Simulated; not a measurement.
Geometry relaxation of Si5H12 (part 2 of 2)

The same run, continued: Si5H12; RKS PBE0-D4/def2-TZVP.

Geometry of the input (Å):
```
Si -0.3045  1.7011  1.3481
Si 0.3806  0.0971  -0.2089
Si 0.1085  0.9347  -2.3730
Si 2.6345  -0.4143  0.1366
Si -0.8475  -1.8782  -0.0201
H  0.6042  2.8752  1.2404
H  -1.6941  2.1434  1.0636
H  -0.2267  1.1569  2.7284
H  0.8871  2.1914  -2.5388
H  -1.3273  1.2236  -2.6350
H  0.5850  -0.0592  -3.3726
H  3.4658  0.8085  -0.0258
H  2.8370  -0.9528  1.5085
H  3.0855  -1.4345  -0.8480
H  -2.3001  -1.6127  -0.2538
H  -0.7081  -2.4777  1.3336
H  -0.4099  -2.8701  -1.0381
```

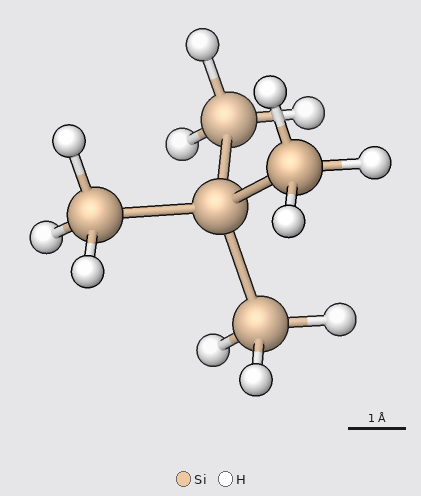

*The geometry at step 7 of the log (ball-and-stick view, seen at a tilt).*

Trajectory as extended XYZ, continued:
```
17
Properties=species:S:1:pos:R:3:forces:R:3 step=3 energy=-39568.40295
Si   -0.3024    1.6795    1.3349   -0.0009   0.0006   0.0010
Si    0.3920    0.0852   -0.2245   -0.0005   0.0013   0.0014
Si    0.1185    0.9379   -2.3813    0.0003   0.0013  -0.0031
Si    2.6457   -0.4134    0.1317    0.0022  -0.0014   0.0002
Si   -0.8733   -1.8662   -0.0101   -0.0002   0.0001   0.0010
H     0.5684    2.8832    1.2511   -0.0034   0.0007   0.0001
H    -1.7078    2.0891    1.0687   -0.0005  -0.0040   0.0004
H    -0.2194    1.1271    2.7140    0.0013  -0.0013  -0.0015
H     0.8985    2.1943   -2.5447    0.0014   0.0015  -0.0002
H    -1.3172    1.2310   -2.6392   -0.0003   0.0015  -0.0006
H     0.5910   -0.0511   -3.3875    0.0007   0.0000  -0.0025
H     3.4756    0.8111   -0.0281    0.0001   0.0009  -0.0003
H     2.8450   -0.9478    1.5058    0.0004  -0.0007   0.0013
H     3.1070   -1.4337   -0.8479    0.0021  -0.0016  -0.0011
H    -2.3158   -1.5770   -0.2323   -0.0008   0.0024   0.0013
H    -0.7067   -2.4471    1.3494    0.0001   0.0016   0.0023
H    -0.4289   -2.8697   -1.0148   -0.0019  -0.0029   0.0001
17
Properties=species:S:1:pos:R:3:forces:R:3 step=4 energy=-39568.40316
Si   -0.3047    1.6741    1.3332   -0.0075  -0.0009   0.0053
Si    0.3960    0.0855   -0.2291   -0.0009  -0.0118  -0.0018
Si    0.1223    0.9405   -2.3852   -0.0013   0.0020  -0.0035
Si    2.6486   -0.4152    0.1301    0.0046   0.0066   0.0017
Si   -0.8743   -1.8621   -0.0063    0.0086  -0.0023   0.0005
H     0.5548    2.8859    1.2510   -0.0034  -0.0003   0.0000
H    -1.7149    2.0706    1.0701    0.0072  -0.0035   0.0024
H    -0.2146    1.1178    2.7106    0.0012   0.0034  -0.0062
H     0.9034    2.1965   -2.5463    0.0009   0.0008  -0.0002
H    -1.3134    1.2357   -2.6410    0.0003   0.0016  -0.0006
H     0.5927   -0.0463   -3.3946    0.0008  -0.0004   0.0010
H     3.4766    0.8106   -0.0294    0.0039  -0.0015   0.0007
H     2.8458   -0.9480    1.5052   -0.0001  -0.0005   0.0001
H     3.1138   -1.4357   -0.8477   -0.0019  -0.0005  -0.0009
H    -2.3153   -1.5665   -0.2244   -0.0158   0.0040  -0.0011
H    -0.7066   -2.4367    1.3558    0.0017   0.0015   0.0017
H    -0.4401   -2.8742   -1.0069    0.0015   0.0017   0.0010
17
Properties=species:S:1:pos:R:3:forces:R:3 step=5 energy=-39568.39645 accepted=F
Si   -0.3077    1.6612    1.3296    0.0531  -0.0244  -0.0618
Si    0.3974    0.0658   -0.2348    0.0282   0.2465   0.0126
Si    0.1218    0.9466   -2.3902    0.0275  -0.0552   0.0768
Si    2.6651   -0.4010    0.1344   -0.1130  -0.0891  -0.0308
Si   -0.8931   -1.8634   -0.0033    0.0152  -0.0030  -0.0107
H     0.5367    2.8830    1.2386    0.0078   0.0001  -0.0098
H    -1.7199    2.0464    1.0774   -0.0511   0.0048  -0.0056
H    -0.2012    1.1196    2.7094   -0.0002  -0.0228   0.0305
H     0.9107    2.1992   -2.5475   -0.0081  -0.0135   0.0077
H    -1.3123    1.2479   -2.6504    0.0119  -0.0049   0.0048
H     0.5944   -0.0450   -3.3941   -0.0093   0.0155  -0.0210
H     3.5154    0.8110   -0.0231   -0.0613  -0.0022  -0.0029
H     2.8516   -0.9461    1.5065    0.0131   0.0138  -0.0006
H     3.1048   -1.4282   -0.8475    0.0520  -0.0022   0.0009
H    -2.3406   -1.5686   -0.2185    0.1019  -0.0061   0.0119
H    -0.7073   -2.4260    1.3609   -0.0297  -0.0178   0.0038
H    -0.4456   -2.8699   -1.0021   -0.0380  -0.0396  -0.0059
17
Properties=species:S:1:pos:R:3:forces:R:3 step=6 energy=-39568.40331
Si   -0.3066    1.6709    1.3322   -0.0001  -0.0003  -0.0002
Si    0.3972    0.0843   -0.2311    0.0000   0.0001   0.0000
Si    0.1250    0.9421   -2.3865    0.0002   0.0002  -0.0002
Si    2.6501   -0.4153    0.1299    0.0002  -0.0001   0.0001
Si   -0.8763   -1.8607   -0.0050   -0.0004   0.0002   0.0000
H     0.5412    2.8904    1.2429   -0.0013   0.0004  -0.0008
H    -1.7214    2.0544    1.0772   -0.0008  -0.0015   0.0007
H    -0.2033    1.1185    2.7099    0.0012   0.0001   0.0000
H     0.9097    2.1962   -2.5461    0.0006  -0.0001   0.0000
H    -1.3098    1.2418   -2.6427    0.0003   0.0006  -0.0002
H     0.5934   -0.0451   -3.3964    0.0000   0.0001  -0.0002
H     3.4802    0.8094   -0.0282    0.0004  -0.0001   0.0001
H     2.8458   -0.9494    1.5048    0.0001  -0.0002   0.0000
H     3.1146   -1.4357   -0.8483    0.0001   0.0001   0.0000
H    -2.3177   -1.5620   -0.2214    0.0001   0.0004   0.0003
H    -0.7071   -2.4322    1.3583   -0.0001   0.0004   0.0002
H    -0.4448   -2.8754   -1.0042   -0.0005  -0.0002   0.0003
17
Properties=species:S:1:pos:R:3:forces:R:3 step=7 energy=-39568.40340
Si   -0.3095    1.6661    1.3307    0.0021   0.0034  -0.0020
Si    0.3996    0.0836   -0.2345   -0.0011   0.0044   0.0018
Si    0.1296    0.9448   -2.3890    0.0010  -0.0007   0.0011
Si    2.6522   -0.4162    0.1294   -0.0019  -0.0034  -0.0011
Si   -0.8785   -1.8577   -0.0027   -0.0059   0.0005  -0.0009
H     0.5197    2.8978    1.2314   -0.0027  -0.0032  -0.0003
H    -1.7321    2.0284    1.0875    0.0006  -0.0007   0.0012
H    -0.1860    1.1179    2.7084    0.0006   0.0009   0.0004
H     0.9195    2.1959   -2.5463   -0.0001  -0.0009   0.0000
H    -1.3039    1.2509   -2.6451    0.0006  -0.0002   0.0003
H     0.5944   -0.0427   -3.4003   -0.0005   0.0004  -0.0004
H     3.4837    0.8077   -0.0268   -0.0012   0.0004   0.0000
H     2.8455   -0.9516    1.5041    0.0000   0.0002  -0.0004
H     3.1170   -1.4364   -0.8491    0.0009   0.0007   0.0008
H    -2.3198   -1.5539   -0.2160    0.0086  -0.0016   0.0006
H    -0.7080   -2.4245    1.3625   -0.0006  -0.0003  -0.0013
H    -0.4536   -2.8777   -0.9991   -0.0005   0.0001   0.0002
17
Properties=species:S:1:pos:R:3:forces:R:3 step=8 energy=-39568.40342
Si   -0.3101    1.6656    1.3306    0.0028   0.0053  -0.0009
Si    0.3997    0.0836   -0.2347   -0.0003   0.0038   0.0020
Si    0.1309    0.9452   -2.3891   -0.0001  -0.0001   0.0009
Si    2.6521   -0.4169    0.1295   -0.0015  -0.0028   0.0002
Si   -0.8790   -1.8573   -0.0028   -0.0065   0.0013  -0.0016
H     0.5126    2.9012    1.2254   -0.0023  -0.0033  -0.0006
H    -1.7354    2.0208    1.0931    0.0003  -0.0009   0.0003
H    -0.1780    1.1212    2.7090    0.0007  -0.0002   0.0000
H     0.9231    2.1948   -2.5464    0.0000  -0.0009   0.0003
H    -1.3020    1.2539   -2.6449    0.0003  -0.0001  -0.0001
H     0.5938   -0.0429   -3.4007   -0.0004  -0.0002   0.0000
H     3.4838    0.8071   -0.0256   -0.0010   0.0006  -0.0001
H     2.8446   -0.9530    1.5040    0.0003   0.0000  -0.0001
H     3.1175   -1.4365   -0.8492    0.0001   0.0007   0.0003
H    -2.3202   -1.5528   -0.2164    0.0093  -0.0024   0.0008
H    -0.7088   -2.4242    1.3624   -0.0008  -0.0002  -0.0013
H    -0.4543   -2.8775   -0.9991   -0.0007  -0.0008  -0.0002
17
Properties=species:S:1:pos:R:3:forces:R:3 step=9 energy=-39568.40345
Si   -0.3106    1.6669    1.3305   -0.0023   0.0027   0.0050
Si    0.3988    0.0839   -0.2337   -0.0002   0.0024   0.0020
Si    0.1336    0.9460   -2.3882    0.0044   0.0000  -0.0014
Si    2.6505   -0.4187    0.1317    0.0002  -0.0005  -0.0043
Si   -0.8801   -1.8571   -0.0052   -0.0082   0.0025   0.0031
H     0.4909    2.9147    1.2043   -0.0045  -0.0088  -0.0002
H    -1.7452    1.9972    1.1118    0.0063   0.0005   0.0023
H    -0.1490    1.1338    2.7106   -0.0012   0.0043  -0.0057
H     0.9348    2.1899   -2.5455   -0.0010  -0.0002  -0.0009
H    -1.2969    1.2646   -2.6454    0.0001  -0.0008   0.0020
H     0.5903   -0.0459   -3.3987   -0.0009   0.0002  -0.0014
H     3.4824    0.8056   -0.0200    0.0005   0.0006   0.0005
H     2.8430   -0.9588    1.5046   -0.0019   0.0002   0.0002
H     3.1155   -1.4354   -0.8501    0.0015  -0.0002   0.0004
H    -2.3208   -1.5521   -0.2206    0.0059  -0.0017   0.0003
H    -0.7123   -2.4247    1.3599   -0.0008  -0.0010   0.0001
H    -0.4548   -2.8774   -1.0010    0.0021  -0.0001  -0.0021
17
Properties=species:S:1:pos:R:3:forces:R:3 step=10 energy=-39568.40347
Si   -0.3105    1.6678    1.3312    0.0014   0.0061   0.0031
Si    0.3982    0.0842   -0.2326   -0.0003  -0.0013   0.0007
Si    0.1337    0.9454   -2.3876   -0.0038   0.0010  -0.0006
Si    2.6499   -0.4186    0.1316   -0.0006  -0.0004   0.0033
Si   -0.8800   -1.8576   -0.0058   -0.0007  -0.0013  -0.0024
H     0.4927    2.9139    1.2007   -0.0043  -0.0042   0.0024
H    -1.7449    2.0001    1.1145    0.0062  -0.0017   0.0005
H    -0.1473    1.1375    2.7122   -0.0007   0.0023  -0.0065
H     0.9346    2.1893   -2.5469    0.0000  -0.0008   0.0005
H    -1.2972    1.2639   -2.6421    0.0000   0.0007  -0.0015
H     0.5883   -0.0469   -3.3989    0.0001  -0.0004   0.0008
H     3.4821    0.8057   -0.0181   -0.0002   0.0003   0.0000
H     2.8401   -0.9594    1.5046    0.0018  -0.0007   0.0002
H     3.1163   -1.4349   -0.8500   -0.0006   0.0003  -0.0003
H    -2.3205   -1.5549   -0.2236    0.0009   0.0009  -0.0002
H    -0.7141   -2.4277    1.3586    0.0007   0.0010   0.0005
H    -0.4510   -2.8752   -1.0028    0.0002  -0.0019  -0.0005
17
Properties=species:S:1:pos:R:3:forces:R:3 step=11 energy=-39568.40348
Si   -0.3098    1.6683    1.3312    0.0001   0.0001   0.0000
Si    0.3982    0.0841   -0.2325    0.0000   0.0000   0.0001
Si    0.1326    0.9451   -2.3876    0.0000   0.0000   0.0000
Si    2.6499   -0.4185    0.1322    0.0000   0.0001   0.0000
Si   -0.8798   -1.8579   -0.0063    0.0001   0.0000  -0.0001
H     0.4934    2.9141    1.2020    0.0001   0.0000   0.0001
H    -1.7437    2.0010    1.1140    0.0001   0.0001  -0.0001
H    -0.1475    1.1376    2.7118    0.0000   0.0000   0.0000
H     0.9344    2.1883   -2.5474    0.0000  -0.0001  -0.0001
H    -1.2981    1.2647   -2.6421   -0.0001   0.0001   0.0000
H     0.5863   -0.0479   -3.3984   -0.0002  -0.0001   0.0001
H     3.4816    0.8063   -0.0162    0.0000   0.0000   0.0002
H     2.8408   -0.9609    1.5045    0.0000  -0.0001   0.0000
H     3.1166   -1.4335   -0.8506    0.0000   0.0001  -0.0001
H    -2.3199   -1.5551   -0.2259    0.0000   0.0000  -0.0002
H    -0.7151   -2.4268    1.3587   -0.0001   0.0001   0.0000
H    -0.4497   -2.8763   -1.0022    0.0001  -0.0001   0.0001
```

Key numbers:

| quantity | value |
| --- | --- |
| outcome | converged |
| total energy | −39568.4035 eV |
| mean-field energy | −39567.9427 eV |
| dispersion energy | −0.4609 eV |
| SCF solution under orbital rotations | stable |
| largest force (length of the vector) at the end | under 0.001 eV/Å |
| dipole moment | 0.00 D |
| hardware | 4 CPU threads and a GPU, shared host |
| wall time | 13 s (CPU time 22 s) |
| peak memory | 1.2 GiB |

Hardware used: one NVIDIA H100 GPU, with 4 threads of AMD EPYC 7R13. The machine and GPU were shared with other jobs. The program was a development build.
